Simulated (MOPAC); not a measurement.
## Geometry relaxation, with input and output: C₂H₅FGa (charge +1) (part 1 of 3)

C₂H₅FGa, charge +1, computed with PM7, closed shell, dispersion built in (MOPAC 23.2.5).

The geometry comes from this level: GFN2-xTB.

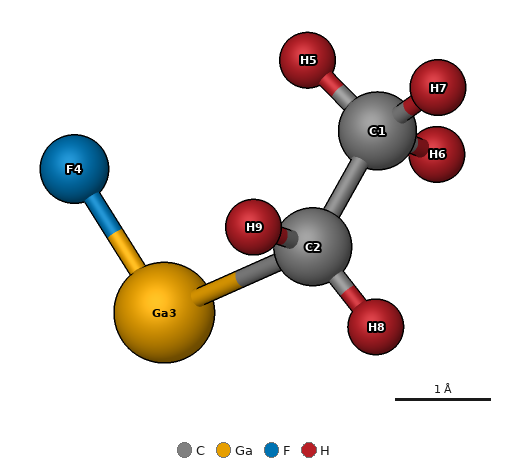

**Figure 1.** The input geometry (ball-and-stick view, seen at a tilt; atoms are numbered from 1 in the order of the input). Sticks mark near contacts.

Input file (input.mop)
```
PM7 CHARGE=1 CYCLES=200 AUX(PRECISION=9) THREADS=1


C   0.00830 1  0.96560 1  0.22870 1
C   0.75720 1 -0.29410 1 -0.09560 1
Ga -0.73950 1 -1.74650 1 -1.12630 1
F  -2.12760 1 -1.78100 1  0.03640 1
H  -0.90090 1  0.73770 1  0.78560 1
H  -0.26260 1  1.50970 1 -0.67580 1
H   0.62290 1  1.62450 1  0.84920 1
H   1.58500 1 -0.15750 1 -0.78690 1
H   1.05720 1 -0.85840 1  0.78470 1
```

File mol.sdf
```

     RDKit          3D

  9  8  0  0  0  0  0  0  0  0999 V2000
    0.0083    0.9656    0.2287 C   0  0  0  0  0  0  0  0  0  0  0  0
    0.7572   -0.2941   -0.0956 C   0  0  0  0  0  0  0  0  0  0  0  0
   -0.7395   -1.7465   -1.1263 Ga  0  0  0  0  0  2  0  0  0  0  0  0
   -2.1276   -1.7810    0.0364 F   0  0  0  0  0  0  0  0  0  0  0  0
   -0.9009    0.7377    0.7856 H   0  0  0  0  0  0  0  0  0  0  0  0
   -0.2626    1.5097   -0.6758 H   0  0  0  0  0  0  0  0  0  0  0  0
    0.6229    1.6245    0.8492 H   0  0  0  0  0  0  0  0  0  0  0  0
    1.5850   -0.1575   -0.7869 H   0  0  0  0  0  0  0  0  0  0  0  0
    1.0572   -0.8584    0.7847 H   0  0  0  0  0  0  0  0  0  0  0  0
  2  1  1  0
  3  2  1  0
  4  3  1  0
  5  1  1  0
  6  1  1  0
  7  1  1  0
  8  2  1  0
  9  2  1  0
M  RAD  1   3   2
M  END
$$$$
```

Machine: 1 thread of Arm Neoverse V1, 24 GiB of memory available, shared host.

Launch command:
```bash
obabel mol.sdf -omop -xk "PM7 CHARGE=1 CYCLES=200 AUX(PRECISION=9) THREADS=1" -O input.mop
mopac input.mop
```

What the program printed
```
MOPAC v23.2.5
PM7 CALCULATION RESULTS

 *  PM7        - The PM7 Hamiltonian to be used
 *
 *
 *
 *                 CHARGE ON SYSTEM = +1
 *
 *
 *
 *  THREADS=1  - MULTI-THREADING NOT USED
 *  CYCLES=    - DO A MAXIMUM OF 200 STEPS
 *  AUX        - OUTPUT AUXILIARY INFORMATION
PM7 CHARGE=1 CYCLES=200 AUX(PRECISION=9) THREADS=1

   ATOM   CHEMICAL          X               Y               Z
  NUMBER   SYMBOL      (ANGSTROMS)     (ANGSTROMS)     (ANGSTROMS)

     1       C          0.00830000  *   0.96560000  *   0.22870000  *
     2       C          0.75720000  *  -0.29410000  *  -0.09560000  *
     3      Ga         -0.73950000  *  -1.74650000  *  -1.12630000  *
     4       F         -2.12760000  *  -1.78100000  *   0.03640000  *
     5       H         -0.90090000  *   0.73770000  *   0.78560000  *
     6       H         -0.26260000  *   1.50970000  *  -0.67580000  *
     7       H          0.62290000  *   1.62450000  *   0.84920000  *
     8       H          1.58500000  *  -0.15750000  *  -0.78690000  *
     9       H          1.05720000  *  -0.85840000  *   0.78470000  *

          CARTESIAN COORDINATES

    NO.       ATOM           X           Y           Z

     1         C          0.0083      0.9656      0.2287
     2         C          0.7572     -0.2941     -0.0956
     3        Ga         -0.7395     -1.7465     -1.1263
     4         F         -2.1276     -1.7810      0.0364
     5         H         -0.9009      0.7377      0.7856
     6         H         -0.2626      1.5097     -0.6758
     7         H          0.6229      1.6245      0.8492
     8         H          1.5850     -0.1575     -0.7869
     9         H          1.0572     -0.8584      0.7847

           Empirical Formula: C2 H5 Ga F  =     9 atoms

      MOLECULAR POINT GROUP   :   C1

      RHF CALCULATION, NO. OF DOUBLY OCCUPIED LEVELS = 11

          Geometry optimization using EF

          DIAGONAL MATRIX USED AS START HESSIAN
```

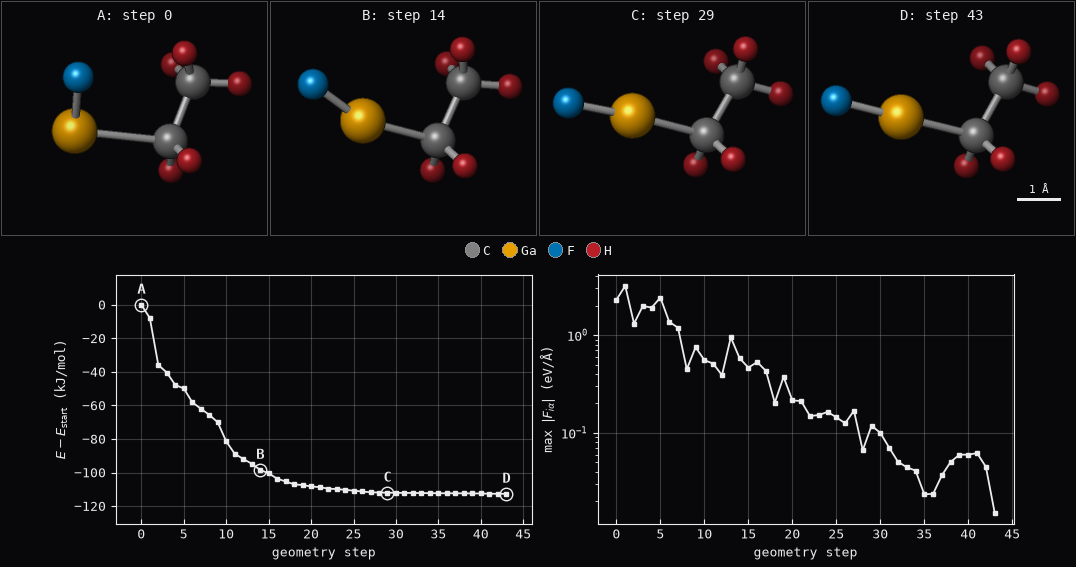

**Figure 2.** Frames of the relaxation (ball-and-stick view, seen at a tilt) above the curves, on which the letters mark them (steps are counted from 0).

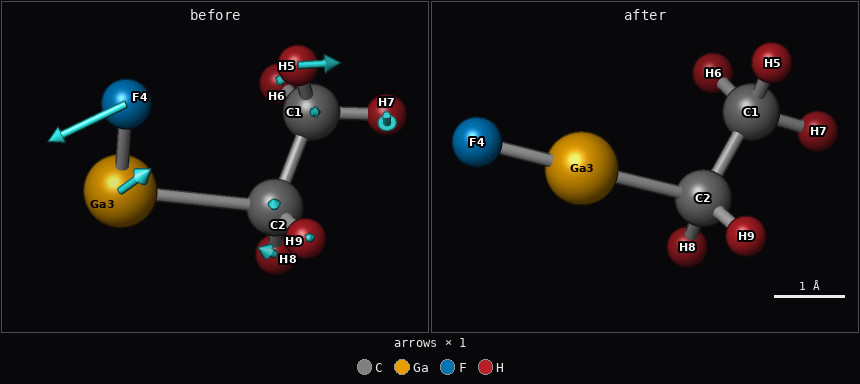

**Figure 3.** Before (left) and after (right) the relaxation, at one scale (ball-and-stick view, seen at a tilt). The teal arrows give the displacements, at true length. Over 43 geometry steps the energy falls by 112.7 kJ/mol. The largest force component goes from 2.3 to 0.015 eV/Å. F4 moves most after the best rigid fit: 1.27 Å. By element the largest moves are F 1.27 Å, Ga 0.68 Å, H 0.64 Å, C 0.19 Å. Among the contacts that change: C2–Ga3 2.326 → 2.018 Å, Ga3–F4 1.811 → 1.737 Å, C1–H7 1.094 → 1.114 Å, C1–H5 1.090 → 1.101 Å. Among the angles that change: C2–Ga3–F4 102.7° → 179.6°, C1–C2–Ga3 107.4° → 111.8°, Ga3–C2–H9 102.2° → 106.6°. (Atoms are counted from 1 in the order of the input.)

```
 CYCLE:     1 TIME:   0.000 TIME LEFT:  2.00D  GRAD.:    98.171 HEAT:  148.9572
 CYCLE:     2 TIME:   0.000 TIME LEFT:  2.00D  GRAD.:   149.150 HEAT:  147.0725
 CYCLE:     3 TIME:   0.008 TIME LEFT:  2.00D  GRAD.:    55.504 HEAT:  140.3826
 CYCLE:     4 TIME:   0.000 TIME LEFT:  2.00D  GRAD.:    81.531 HEAT:  139.3022
 CYCLE:     5 TIME:   0.000 TIME LEFT:  2.00D  GRAD.:    79.906 HEAT:  137.5287
 CYCLE:     6 TIME:   0.000 TIME LEFT:  2.00D  GRAD.:    81.021 HEAT:  137.0372
 CYCLE:     7 TIME:   0.000 TIME LEFT:  2.00D  GRAD.:    55.508 HEAT:  135.0752
 CYCLE:     8 TIME:   0.008 TIME LEFT:  2.00D  GRAD.:    42.399 HEAT:  134.1573
 CYCLE:     9 TIME:   0.000 TIME LEFT:  2.00D  GRAD.:    24.674 HEAT:  133.2780
 CYCLE:    10 TIME:   0.000 TIME LEFT:  2.00D  GRAD.:    27.040 HEAT:  132.2149
 CYCLE:    11 TIME:   0.000 TIME LEFT:  2.00D  GRAD.:    28.524 HEAT:  129.4932
 CYCLE:    12 TIME:   0.008 TIME LEFT:  2.00D  GRAD.:    27.157 HEAT:  127.7355
 CYCLE:    13 TIME:   0.000 TIME LEFT:  2.00D  GRAD.:    20.251 HEAT:  126.9939
 CYCLE:    14 TIME:   0.000 TIME LEFT:  2.00D  GRAD.:    42.552 HEAT:  126.3194
 CYCLE:    15 TIME:   0.000 TIME LEFT:  2.00D  GRAD.:    25.296 HEAT:  125.4341
 CYCLE:    16 TIME:   0.000 TIME LEFT:  2.00D  GRAD.:    17.481 HEAT:  124.9441
 CYCLE:    17 TIME:   0.000 TIME LEFT:  2.00D  GRAD.:    20.705 HEAT:  124.1825
 CYCLE:    18 TIME:   0.008 TIME LEFT:  2.00D  GRAD.:    20.607 HEAT:  123.7890
 CYCLE:    19 TIME:   0.000 TIME LEFT:  2.00D  GRAD.:    11.595 HEAT:  123.3757
 CYCLE:    20 TIME:   0.000 TIME LEFT:  2.00D  GRAD.:    18.934 HEAT:  123.2738
 CYCLE:    21 TIME:   0.000 TIME LEFT:  2.00D  GRAD.:     9.882 HEAT:  123.0743
 CYCLE:    22 TIME:   0.008 TIME LEFT:  2.00D  GRAD.:     9.645 HEAT:  122.9769
 CYCLE:    23 TIME:   0.008 TIME LEFT:  2.00D  GRAD.:     7.937 HEAT:  122.7702
 CYCLE:    24 TIME:   0.000 TIME LEFT:  2.00D  GRAD.:     7.490 HEAT:  122.6962
 CYCLE:    25 TIME:   0.000 TIME LEFT:  2.00D  GRAD.:     6.750 HEAT:  122.5930
 CYCLE:    26 TIME:   0.000 TIME LEFT:  2.00D  GRAD.:     7.749 HEAT:  122.4779
 CYCLE:    27 TIME:   0.000 TIME LEFT:  2.00D  GRAD.:     7.629 HEAT:  122.3591
 CYCLE:    28 TIME:   0.008 TIME LEFT:  2.00D  GRAD.:     7.446 HEAT:  122.2429
 CYCLE:    29 TIME:   0.008 TIME LEFT:  2.00D  GRAD.:     3.544 HEAT:  122.2070
 CYCLE:    30 TIME:   0.000 TIME LEFT:  2.00D  GRAD.:     4.969 HEAT:  122.1798
 CYCLE:    31 TIME:   0.000 TIME LEFT:  2.00D  GRAD.:     3.958 HEAT:  122.1657
 CYCLE:    32 TIME:   0.008 TIME LEFT:  2.00D  GRAD.:     4.168 HEAT:  122.1556
 CYCLE:    33 TIME:   0.000 TIME LEFT:  2.00D  GRAD.:     2.589 HEAT:  122.1419
 CYCLE:    34 TIME:   0.000 TIME LEFT:  2.00D  GRAD.:     2.381 HEAT:  122.1322
 CYCLE:    35 TIME:   0.000 TIME LEFT:  2.00D  GRAD.:     2.054 HEAT:  122.1211
 CYCLE:    36 TIME:   0.000 TIME LEFT:  2.00D  GRAD.:     1.504 HEAT:  122.1095
 CYCLE:    37 TIME:   0.008 TIME LEFT:  2.00D  GRAD.:     1.469 HEAT:  122.1053
 CYCLE:    38 TIME:   0.008 TIME LEFT:  2.00D  GRAD.:     1.758 HEAT:  122.0995
 CYCLE:    39 TIME:   0.000 TIME LEFT:  2.00D  GRAD.:     2.221 HEAT:  122.0928
 CYCLE:    40 TIME:   0.000 TIME LEFT:  2.00D  GRAD.:     3.136 HEAT:  122.0820
 CYCLE:    41 TIME:   0.000 TIME LEFT:  2.00D  GRAD.:     2.929 HEAT:  122.0736
 CYCLE:    42 TIME:   0.000 TIME LEFT:  2.00D  GRAD.:     3.022 HEAT:  122.0373
 CYCLE:    43 TIME:   0.016 TIME LEFT:  2.00D  GRAD.:     2.193 HEAT:  122.0291
 CYCLE:    44 TIME:   0.000 TIME LEFT:  2.00D  GRAD.:     0.714 HEAT:  122.0230

     GRADIENT =  0.71355 IS LESS THAN CUTOFF =  1.00000

 -------------------------------------------------------------------------------
 PM7 CHARGE=1 CYCLES=200 AUX(PRECISION=9) THREADS=1

     GEOMETRY OPTIMISED USING EIGENVECTOR FOLLOWING (EF).
     SCF FIELD WAS ACHIEVED

                              PM7 CALCULATION

          FINAL HEAT OF FORMATION =        122.02303 KCAL/MOL =     510.54437 KJ/MOL

          COSMO AREA              =        114.82 SQUARE ANGSTROMS
          COSMO VOLUME            =         99.10 CUBIC ANGSTROMS

          GRADIENT NORM           =          0.71355          =       0.23785 PER ATOM
          IONIZATION POTENTIAL    =         17.150099 EV
          HOMO LUMO ENERGIES (EV) =        -17.150 -6.195
          NO. OF FILLED LEVELS    =         11
          MOLECULAR WEIGHT        =        117.7949         POINT GROUP:  Cs

          MOLECULAR DIMENSIONS (Angstroms)

            Atom       Atom       Distance
            H     7    F     4     5.59049
            H     6    H     9     3.07385
            H     8    H     5     2.90816

          SCF CALCULATIONS        =         46

          WALL-CLOCK TIME         =      0.117 SECONDS
          COMPUTATION TIME        =      0.074 SECONDS

   ATOM   CHEMICAL          X               Y               Z
  NUMBER   SYMBOL      (ANGSTROMS)     (ANGSTROMS)     (ANGSTROMS)

     1       C          0.29177631  *   1.09478218  *   0.17687011  *
     2       C          0.70179416  *  -0.29433232  *  -0.23469395  *
     3      Ga         -0.89599487  *  -1.48976123  *  -0.53285501  *
     4       F         -2.27812588  *  -2.51043226  *  -0.78477823  *
     5       H         -0.23976329  *   1.15371690  *   1.13952029  *
     6       H         -0.30051002  *   1.64380572  *  -0.57098669  *
     7       H          1.19910621  *   1.72421175  *   0.32439186  *
     8       H          1.27946956  *  -0.28955323  *  -1.18738626  *
     9       H          1.33122076  *  -0.78996557  *   0.53932245  *

                             CARTESIAN COORDINATES

   1    C        0.291776310     1.094782181     0.176870108
   2    C        0.701794163    -0.294332317    -0.234693949
   3   Ga       -0.895994872    -1.489761226    -0.532855009
   4    F       -2.278125876    -2.510432256    -0.784778234
   5    H       -0.239763286     1.153716900     1.139520286
   6    H       -0.300510018     1.643805722    -0.570986695
   7    H        1.199106209     1.724211747     0.324391859
   8    H        1.279469563    -0.289553226    -1.187386257
   9    H        1.331220761    -0.789965571     0.539322452

           Empirical Formula: C2 H5 Ga F  =     9 atoms

      MOLECULAR POINT GROUP   :   Cs

                  EIGENVALUES
 -44.88328 -33.20682 -27.08665 -22.71533 -21.06897 -20.59211 -20.55428 -19.80924
 -19.21588 -17.59622 -17.15010  -6.19477  -5.49949  -5.49909  -3.28258  -1.46590
  -0.56178   0.05932   0.71016   0.81053   1.99286

              NET ATOMIC CHARGES AND DIPOLE CONTRIBUTIONS

  ATOM NO.   TYPE          CHARGE      No. of ELECS.   s-Pop       p-Pop
    1          C          -0.470242        4.4702     1.05038     3.41986
    2          C          -0.167831        4.1678     1.08276     3.08507
    3         Ga           0.968032        2.0320     1.35047     0.68150
    4          F          -0.299296        7.2993     1.96584     5.33346
    5          H           0.181516        0.8185     0.81848
    6          H           0.181277        0.8187     0.81872
    7          H           0.208124        0.7919     0.79188
    8          H           0.199188        0.8008     0.80081
    9          H           0.199232        0.8008     0.80077
 DIPOLE           X         Y         Z       TOTAL
 POINT-CHG.     4.802     3.222     0.782     5.835
 HYBRID        -1.394    -1.106    -0.279     1.801
 SUM            3.407     2.116     0.503     4.042

          ATOMIC ORBITAL ELECTRON POPULATIONS

     Atom    s        px        py        pz
    1  C   1.05038   1.22620   0.99802   1.19564
    2  C   1.08276   0.91109   0.97843   1.19556
    3 Ga   1.35047   0.38741   0.23160   0.06249
    4  F   1.96584   1.61055   1.77155   1.95136
    5  H   0.81848
    6  H   0.81872
    7  H   0.79188
    8  H   0.80081
    9  H   0.80077

 *                    *
 * JOB ENDED NORMALLY *
 *                    *

 TOTAL JOB TIME:             0.12 SECONDS

 == MOPAC DONE ==
```

Trajectory as extended XYZ (Å, eV, eV/Å), 44 frames, from step=0 to step=43
```
9
Properties=species:S:1:pos:R:3:forces:R:3 step=0 energy=6.45939
C     0.0083    0.9656    0.2287   -0.0422  -1.8367  -1.0333
C     0.7572   -0.2941   -0.0956   -0.0548   0.8967   0.0903
Ga   -0.7395   -1.7465   -1.1263   -0.6441   0.9883   2.3008
F    -2.1276   -1.7810    0.0364    1.2389  -0.2451  -1.4996
H    -0.9009    0.7377    0.7856   -0.4700   0.3665   0.4673
H    -0.2626    1.5097   -0.6758   -0.1554   0.5615  -0.1554
H     0.6229    1.6245    0.8492    0.2639   0.3223   0.3095
H     1.5850   -0.1575   -0.7869    0.0652  -0.3044  -0.6373
H     1.0572   -0.8584    0.7847   -0.2015  -0.7491   0.1576
9
Properties=species:S:1:pos:R:3:forces:R:3 step=1 energy=6.37767
C     0.0118    0.8831    0.1775   -1.2144   2.6170   1.4328
C     0.7597   -0.2697   -0.1238    1.3170  -2.1288   0.0910
Ga   -0.7593   -1.7044   -1.0431    3.1905   0.9156  -1.0925
F    -2.0937   -1.8126   -0.0618   -2.7531  -0.4985   1.5697
H    -0.9078    0.7437    0.8302    0.3917   0.1946  -0.3072
H    -0.2669    1.5295   -0.6740   -0.0956   0.1395   0.0156
H     0.6308    1.6298    0.8774   -0.5914  -0.8839  -0.8206
H     1.5857   -0.1676   -0.8473   -0.0865  -0.2912  -0.2984
H     1.0564   -0.8918    0.7788   -0.1582  -0.0642  -0.5903
9
Properties=species:S:1:pos:R:3:forces:R:3 step=2 energy=6.08756
C    -0.0082    0.9156    0.1991    0.4117  -0.1536  -0.3139
C     0.7697   -0.3167   -0.1240   -0.3409   0.5775  -0.7952
Ga   -0.7347   -1.6868   -1.0401    1.3122   0.8430   0.4254
F    -2.1289   -1.8283   -0.0520   -0.9136  -0.3832   0.1525
H    -0.9080    0.7534    0.8218   -0.0115   0.1362  -0.0313
H    -0.2695    1.5386   -0.6879   -0.0507  -0.1180   0.2792
H     0.6238    1.6117    0.8329   -0.1262  -0.2464  -0.1713
H     1.5840   -0.1826   -0.8918   -0.4458  -0.2336   0.3251
H     1.0508   -0.9055    0.7486    0.1646  -0.4221   0.1296
```
